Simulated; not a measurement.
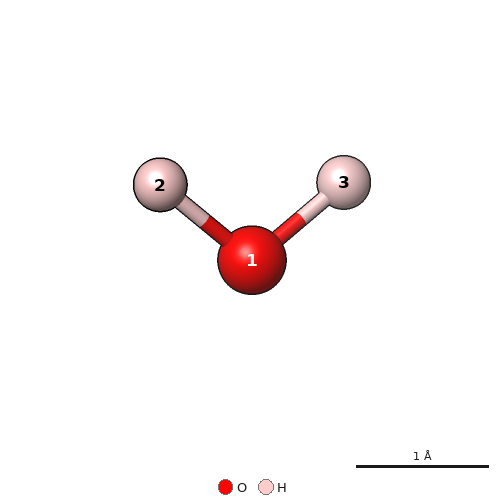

Orthographic view with a scale bar. The computed structure is the end point of a PBE0-D4/def2-TZVP optimisation.

Write Cartesian coordinates in Å in the frame of the picture: x to the right, y up, z towards the viewer, origin at the mean of the atomic positions.

```xyz
3
H2O
O    0.00  -0.39  -0.01
H   -0.70   0.19   0.31
H    0.70   0.20  -0.30
```

Time and hardware: the PBE0-D4/def2-TZVP relaxation behind this (3 atoms in its input) needed 0.8 s (wall time) on 4 threads of AMD EPYC 7R13. The host was shared with other jobs. The program was a development build.
